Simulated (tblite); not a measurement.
# Run report: C₆H₈N₂OSi, geometry relaxation (part 1 of 4)

- system: C₆H₈N₂OSi, SMILES N#CCCc1cnoc1[SiH3]
- method: GFN2-xTB geometry optimisation, gas phase (tblite 0.8.0)

It belongs to a series of runs on one base structure; here: H on C replaced by CH2CN.

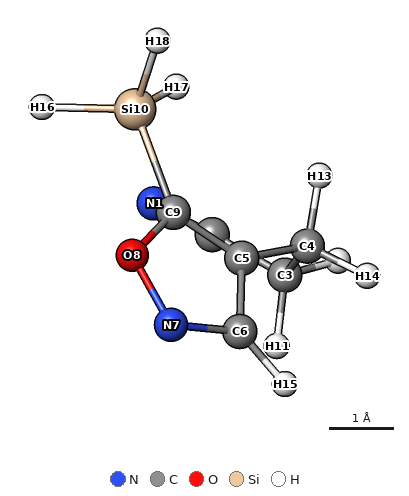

*The structure as given in the input (ball-and-stick view, seen at a tilt; atoms are numbered from 1 in the order of the input).*

Bond lengths as drawn: C–C 1.36 to 1.51 Å, C–H 1.10 to 1.14 Å, C–N 1.17 to 1.36 Å, C–O 1.35 Å, C–Si 1.83 Å, H–Si 1.46 to 1.50 Å and N–O 1.28 Å.

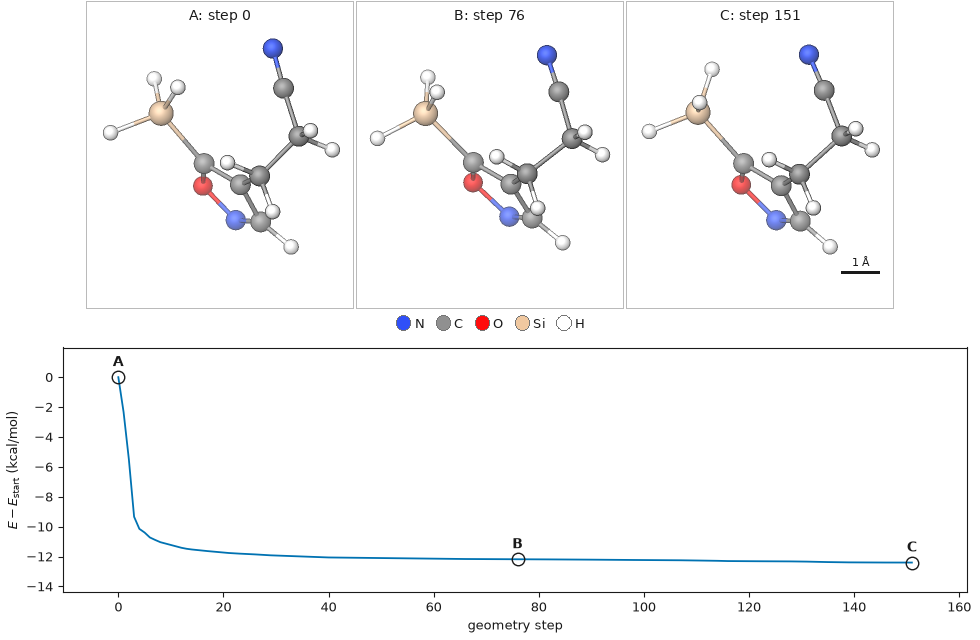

*Frames of the relaxation (ball-and-stick view, seen at a tilt) above the curves, on which the letters mark them (steps are counted from 0).*

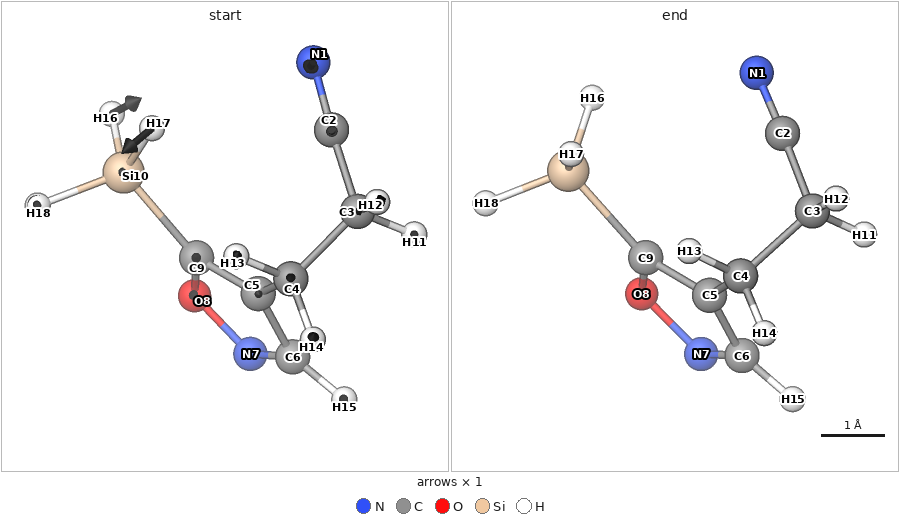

*Before (left) and after (right) the relaxation, at one scale (ball-and-stick view, seen at a tilt). The black arrows give the displacements, at true length.*

Over 151 geometry steps the energy falls by 12.4 kcal/mol. The largest force component goes from 3.1 to 0.007 eV/Å. The atom that moves furthest after the best rigid fit is H17 (0.71 Å). Largest moves by element: H 0.71 Å, N 0.34 Å, C 0.18 Å, O 0.13 Å, Si 0.11 Å. Among the contacts that change: N7–O8 1.283 → 1.351 Å, C6–N7 1.358 → 1.303 Å, C9–Si10 1.832 → 1.883 Å, C4–H13 1.135 → 1.092 Å. Among the angles that change: N7–C6–H15 126.7° → 120.3°, H16–Si10–H18 105.7° → 112.0°, C4–C5–C6 121.1° → 127.4°. (Atoms are counted from 1 in the order of the input.)

These pictures come from the run below.

**The input**
```
{"job": {"kind": "relax", "xc": "GFN2-xTB", "basis": "xTB"}, "charge": 0, "multiplicity": 1}
N      0.922100    -1.988700     2.013200
C      1.358900    -1.388600     1.114000
C      1.954400    -0.661500     0.033400
C      0.973300    -0.123100    -0.984600
C     -0.028900     0.790700    -0.456700
C      0.173600     2.189000    -0.482100
N     -0.914700     2.757400     0.098900
O     -1.737700     1.842800     0.462100
C     -1.246800     0.631200     0.136200
Si    -2.192100    -0.895300     0.498600
H      2.564200     0.213400     0.409300
H      2.665500    -1.396800    -0.450700
H      0.421000    -1.026800    -1.393600
H      1.496600     0.359800    -1.841900
H      1.050000     2.710400    -0.882000
H     -2.845100    -0.846000     1.829000
H     -1.322300    -2.059400     0.375500
H     -3.301000    -1.102100    -0.490200
```

The first line tells a small driver script what to run in tblite; the rest is the geometry in Å.

Launched with:
```bash
OMP_NUM_THREADS=1 python <driver script> task.json out
```

**Output**
```
step      E/eV     max force
  0    -774.71641    3.870
  1    -774.81774   10.066
  2    -774.95408    3.947
  3    -775.12130    1.548
  4    -775.15636    0.499
  5    -775.16707    0.384
  6    -775.18131    0.269
  7    -775.18848    0.228
  8    -775.19504    0.200
  9    -775.19918    0.158
 10    -775.20306    0.135
 11    -775.20719    0.195
 12    -775.21125    0.162
 13    -775.21421    0.123
 14    -775.21624    0.110
 15    -775.21790    0.110
 16    -775.21946    0.115
 17    -775.22092    0.111
 18    -775.22234    0.113
 19    -775.22380    0.094
 20    -775.22520    0.115
 21    -775.22640    0.095
 22    -775.22739    0.077
 23    -775.22821    0.070
 24    -775.22892    0.075
 25    -775.22962    0.085
 26    -775.23045    0.098
 27    -775.23145    0.123
 28    -775.23243    0.095
 29    -775.23317    0.075
 30    -775.23376    0.062
 31    -775.23441    0.072
 32    -775.23516    0.080
 33    -775.23585    0.055
 34    -775.23639    0.052
 35    -775.23688    0.051
 36    -775.23747    0.069
 37    -775.23813    0.058
 38    -775.23868    0.044
 39    -775.23906    0.051
 40    -775.23934    0.047
 41    -775.23957    0.033
 42    -775.23973    0.028
 43    -775.23987    0.026
 44    -775.24003    0.033
 45    -775.24020    0.031
 46    -775.24034    0.024
 47    -775.24044    0.023
 48    -775.24054    0.029
 49    -775.24067    0.037
 50    -775.24085    0.036
 51    -775.24107    0.038
 52    -775.24129    0.043
 53    -775.24153    0.050
 54    -775.24177    0.050
 55    -775.24197    0.031
 56    -775.24213    0.030
 57    -775.24229    0.040
 58    -775.24252    0.062
 59    -775.24280    0.062
 60    -775.24303    0.044
 61    -775.24318    0.045
 62    -775.24330    0.034
 63    -775.24344    0.039
 64    -775.24360    0.039
 65    -775.24375    0.026
 66    -775.24385    0.024
 67    -775.24394    0.019
 68    -775.24402    0.021
 69    -775.24411    0.033
 70    -775.24421    0.036
 71    -775.24433    0.028
 72    -775.24445    0.026
 73    -775.24454    0.020
 74    -775.24460    0.017
 75    -775.24465    0.018
 76    -775.24470    0.018
 77    -775.24476    0.017
 78    -775.24481    0.013
 79    -775.24484    0.012
 80    -775.24487    0.019
 81    -775.24493    0.025
 82    -775.24499    0.022
 83    -775.24505    0.018
 84    -775.24510    0.015
 85    -775.24515    0.016
 86    -775.24523    0.025
 87    -775.24533    0.024
 88    -775.24544    0.024
 89    -775.24557    0.025
 90    -775.24572    0.027
 91    -775.24587    0.029
 92    -775.24602    0.026
 93    -775.24615    0.027
 94    -775.24627    0.025
 95    -775.24636    0.029
 96    -775.24646    0.030
 97    -775.24654    0.033
 98    -775.24665    0.032
 99    -775.24672    0.021
100    -775.24683    0.022
101    -775.24691    0.029
102    -775.24701    0.029
103    -775.24712    0.038
104    -775.24724    0.024
105    -775.24732    0.067
106    -775.24741    0.040
107    -775.24752    0.049
108    -775.24780    0.045
109    -775.24806    0.040
110    -775.24829    0.029
111    -775.24837    0.036
112    -775.24850    0.029
113    -775.24863    0.027
114    -775.24907    0.040
115    -775.24947    0.040
116    -775.24980    0.031
117    -775.24994    0.026
118    -775.25003    0.024
119    -775.25013    0.028
120    -775.25024    0.033
121    -775.25032    0.018
122    -775.25035    0.012
123    -775.25038    0.018
124    -775.25041    0.024
125    -775.25047    0.037
126    -775.25056    0.030
127    -775.25067    0.021
128    -775.25080    0.026
129    -775.25094    0.037
130    -775.25112    0.045
131    -775.25139    0.046
132    -775.25179    0.047
133    -775.25217    0.049
134    -775.25247    0.049
135    -775.25273    0.039
136    -775.25300    0.027
137    -775.25321    0.027
138    -775.25344    0.030
139    -775.25359    0.042
140    -775.25370    0.021
141    -775.25382    0.013
142    -775.25388    0.013
143    -775.25393    0.013
144    -775.25397    0.014
145    -775.25401    0.015
146    -775.25405    0.015
147    -775.25407    0.011
148    -775.25409    0.016
149    -775.25411    0.017
150    -775.25413    0.011
151    -775.25414    0.008
```

**Trajectory as extended XYZ (Å, eV, eV/Å), 45 of the 152 frames kept, from step=0 to step=151**
```
18
Properties=species:S:1:pos:R:3:forces:R:3 step=0 energy=-774.71641
N     0.9221   -1.9887    2.0132    0.9910   1.4150  -2.1600
C     1.3589   -1.3886    1.1140   -0.9970  -1.1730   2.3670
C     1.9544   -0.6615    0.0334    1.7220   0.2520  -0.0090
C     0.9733   -0.1231   -0.9846   -0.6640  -2.0330  -1.7270
C    -0.0289    0.7907   -0.4567    0.5030   1.4850   0.0120
C     0.1736    2.1890   -0.4821   -1.6570   0.6350   1.0020
N    -0.9147    2.7574    0.0989    3.1010   1.8130  -1.4390
O    -1.7377    1.8428    0.4621   -0.5810  -1.6090   0.0950
C    -1.2468    0.6312    0.1362   -0.1480  -0.1320   0.1900
Si   -2.1921   -0.8953    0.4986   -1.5380  -1.2750   0.3530
H     2.5642    0.2134    0.4093   -0.4530  -0.9110   0.0050
H     2.6655   -1.3968   -0.4507   -0.5200   0.7520   0.2770
H     0.4210   -1.0268   -1.3936    0.4940   0.7670   0.1120
H     1.4966    0.3598   -1.8419   -0.1470  -0.3380   0.6270
H     1.0500    2.7104   -0.8820   -0.9160  -0.0640   0.4200
H    -2.8451   -0.8460    1.8290    0.3180   0.1190  -0.3310
H    -1.3223   -2.0594    0.3755    0.0700   0.0520  -0.0110
H    -3.3010   -1.1021   -0.4902    0.4210   0.2430   0.2170
18
Properties=species:S:1:pos:R:3:forces:R:3 step=3 energy=-775.12130
N     0.9239   -1.9828    2.0034    0.5200   0.8380  -1.1930
C     1.3636   -1.3796    1.1217   -0.3960  -0.5630   1.1600
C     1.9805   -0.6616    0.0328   -0.0050   0.0560  -0.0860
C     0.9637   -0.1556   -1.0112   -0.1290  -0.4720  -0.0510
C    -0.0180    0.8034   -0.4576    0.1890   0.4270  -0.0170
C     0.1671    2.2051   -0.4731   -1.2720   0.0330   0.7330
N    -0.8758    2.8068    0.0828    0.7080  -0.5260  -0.3670
O    -1.7406    1.8242    0.4595    0.3950   0.2270  -0.2290
C    -1.2418    0.6224    0.1368   -0.0400  -0.0740   0.0580
Si   -2.2310   -0.9296    0.5066   -0.2160  -0.2130   0.0290
H     2.5554    0.1926    0.4127   -0.0420  -0.2120   0.1120
H     2.6574   -1.3786   -0.4453    0.0990   0.1520  -0.0350
H     0.4250   -1.0216   -1.3991    0.0170  -0.0370  -0.1760
H     1.4937    0.3472   -1.8269    0.0640  -0.2200   0.0740
H     1.0171    2.7088   -0.8667    0.0380   0.4110  -0.0070
H    -2.8372   -0.8419    1.8239    0.0490   0.0840   0.1120
H    -1.3201   -2.0584    0.3753    0.0410  -0.0340  -0.0010
H    -3.2916   -1.0945   -0.4871   -0.0220   0.1220  -0.1140
18
Properties=species:S:1:pos:R:3:forces:R:3 step=7 energy=-775.18848
N     0.9237   -1.9657    1.9872   -0.0310   0.0740   0.0510
C     1.3788   -1.3633    1.1290   -0.0570  -0.1280   0.0480
C     1.9793   -0.6644    0.0277    0.0490  -0.0080  -0.0500
C     0.9541   -0.1803   -1.0130    0.0110   0.0580   0.0210
C    -0.0114    0.8047   -0.4559    0.0190  -0.1210  -0.0330
C     0.1572    2.2059   -0.4575    0.0750  -0.0470  -0.0300
N    -0.8649    2.8048    0.0795   -0.1000  -0.1290   0.0620
O    -1.7283    1.8302    0.4494   -0.1530  -0.0990   0.0860
C    -1.2372    0.6158    0.1377   -0.0730   0.0090   0.0130
Si   -2.2477   -0.9447    0.5091    0.0860   0.1370  -0.0230
H     2.5515    0.1748    0.4260    0.0210   0.1100   0.0090
H     2.6705   -1.3622   -0.4496    0.1130  -0.0090  -0.0610
H     0.4193   -1.0359   -1.4218   -0.0410  -0.0730  -0.0190
H     1.5007    0.3162   -1.8180    0.0470  -0.1120  -0.0620
H     0.9908    2.7438   -0.8521    0.0650   0.2180   0.0040
H    -2.8314   -0.8317    1.8381    0.0370   0.0400   0.0230
H    -1.3173   -2.0626    0.3756   -0.0530  -0.0010   0.0100
H    -3.2966   -1.0792   -0.5029   -0.0160   0.0830  -0.0490
18
Properties=species:S:1:pos:R:3:forces:R:3 step=10 energy=-775.20306
N     0.9165   -1.9514    1.9919   -0.0210   0.0510   0.0510
C     1.3842   -1.3661    1.1288   -0.0040  -0.0800  -0.0490
C     1.9860   -0.6681    0.0238    0.0290  -0.0330   0.0470
C     0.9515   -0.1922   -1.0150    0.0620  -0.0460  -0.0240
C    -0.0099    0.7972   -0.4571    0.0250   0.0770  -0.0460
C     0.1613    2.2022   -0.4539   -0.1210   0.0430   0.0330
N    -0.8703    2.7909    0.0855   -0.0010   0.0140   0.0280
O    -1.7368    1.8191    0.4531    0.0820  -0.0550  -0.0160
C    -1.2389    0.6121    0.1371    0.0820  -0.0640  -0.0670
Si   -2.2489   -0.9382    0.5077   -0.0570  -0.0350  -0.0050
H     2.5498    0.1778    0.4315   -0.0530   0.0320  -0.0770
H     2.6901   -1.3537   -0.4583    0.0250   0.0190   0.0110
H     0.4138   -1.0488   -1.4320    0.0330   0.0240   0.1200
H     1.5093    0.2874   -1.8222   -0.0180  -0.0100  -0.0740
H     0.9791    2.7835   -0.8405   -0.0860  -0.0680   0.0780
H    -2.8226   -0.8214    1.8459    0.0490   0.0280  -0.0720
H    -1.3240   -2.0639    0.3769   -0.0860   0.0270   0.0050
H    -3.2990   -1.0600   -0.5148    0.0600   0.0760   0.0580
18
Properties=species:S:1:pos:R:3:forces:R:3 step=14 energy=-775.21624
N     0.9064   -1.9277    2.0045    0.0180   0.0030  -0.0510
C     1.3880   -1.3826    1.1223    0.0240   0.1060   0.0140
C     1.9955   -0.6764    0.0233   -0.0300   0.0310  -0.0530
C     0.9612   -0.2024   -1.0193   -0.0120   0.0440  -0.0180
C     0.0007    0.7984   -0.4697    0.0140   0.0050   0.0050
C     0.1499    2.2062   -0.4479    0.0350  -0.0060   0.0020
N    -0.8827    2.7798    0.1007   -0.0310  -0.0300   0.0260
O    -1.7351    1.7939    0.4568   -0.0280  -0.0510   0.0140
C    -1.2255    0.5972    0.1238    0.0330  -0.0040  -0.0050
Si   -2.2539   -0.9339    0.5042    0.0460   0.0090  -0.0120
H     2.5376    0.1871    0.4226   -0.0160  -0.0310   0.0280
H     2.7144   -1.3433   -0.4628   -0.0010  -0.0010   0.0400
H     0.4134   -1.0597   -1.4150   -0.0110  -0.0250   0.0630
H     1.5137    0.2582   -1.8420   -0.0060  -0.0020  -0.0210
H     0.9563    2.8070   -0.8162    0.0610  -0.0140  -0.0170
H    -2.8069   -0.8047    1.8425   -0.0240   0.0380   0.0380
H    -1.3470   -2.0650    0.3785   -0.0010  -0.1070  -0.0180
H    -3.2948   -1.0258   -0.5179   -0.0720   0.0370  -0.0350
18
Properties=species:S:1:pos:R:3:forces:R:3 step=17 energy=-775.22092
N     0.9058   -1.9173    2.0007    0.0160  -0.0030  -0.0070
C     1.3925   -1.3728    1.1213   -0.0570   0.0270  -0.0080
C     1.9955   -0.6745    0.0170    0.0570   0.0500   0.0360
C     0.9635   -0.2022   -1.0241   -0.0030  -0.0270  -0.0180
C     0.0083    0.8012   -0.4746   -0.0260  -0.0170   0.0170
C     0.1477    2.2092   -0.4436    0.0160  -0.0050   0.0180
N    -0.8898    2.7723    0.1097    0.0360  -0.0380  -0.0120
O    -1.7346    1.7776    0.4587   -0.0070  -0.0030   0.0130
C    -1.2151    0.5885    0.1178   -0.0480  -0.0260   0.0330
Si   -2.2521   -0.9350    0.5012   -0.0290  -0.0540  -0.0070
H     2.5306    0.1864    0.4228    0.0650   0.0860   0.0270
H     2.7228   -1.3390   -0.4580   -0.0120  -0.0190  -0.0040
H     0.4119   -1.0666   -1.3979   -0.0300   0.0030  -0.0080
H     1.5137    0.2470   -1.8536   -0.0120  -0.0030  -0.0370
H     0.9541    2.8111   -0.8078    0.0570   0.0260  -0.0180
H    -2.8034   -0.7922    1.8445    0.0170   0.0180  -0.0560
H    -1.3579   -2.0812    0.3762   -0.0530  -0.0410  -0.0150
H    -3.3024   -1.0061   -0.5220    0.0130   0.0240   0.0460
18
Properties=species:S:1:pos:R:3:forces:R:3 step=21 energy=-775.22640
N     0.9074   -1.9064    1.9945   -0.0290   0.0110  -0.0050
C     1.3878   -1.3532    1.1172    0.0420   0.0070   0.0050
C     2.0049   -0.6595    0.0167   -0.0200   0.0180   0.0070
C     0.9674   -0.2043   -1.0302    0.0070   0.0040   0.0370
C     0.0126    0.7987   -0.4774    0.0120  -0.0300  -0.0050
C     0.1512    2.2077   -0.4366    0.0100  -0.0510  -0.0100
N    -0.8911    2.7594    0.1196    0.0290   0.0220   0.0110
O    -1.7327    1.7592    0.4634    0.0380   0.0290  -0.0020
C    -1.2090    0.5737    0.1157    0.0240   0.0210  -0.0140
Si   -2.2535   -0.9472    0.4954    0.0220   0.0360  -0.0100
H     2.5375    0.2045    0.4261    0.0230   0.0090  -0.0550
H     2.7281   -1.3362   -0.4504   -0.0070   0.0500   0.0240
H     0.4052   -1.0735   -1.3788    0.0390   0.0070  -0.0300
H     1.5076    0.2331   -1.8746   -0.0420  -0.0270   0.0220
H     0.9598    2.8149   -0.7995   -0.0700  -0.0500   0.0400
H    -2.7967   -0.7738    1.8352   -0.0040  -0.0150   0.0130
H    -1.3844   -2.1120    0.3692   -0.0470  -0.0250  -0.0190
H    -3.3110   -0.9786   -0.5173   -0.0270  -0.0170  -0.0090
```

The GFN2-xTB geometry optimisation behind this (18 atoms in its input) took 2.1 s of wall time on one thread of Arm Neoverse N1, with a peak memory of 0.18 GiB. The host was shared with other jobs.
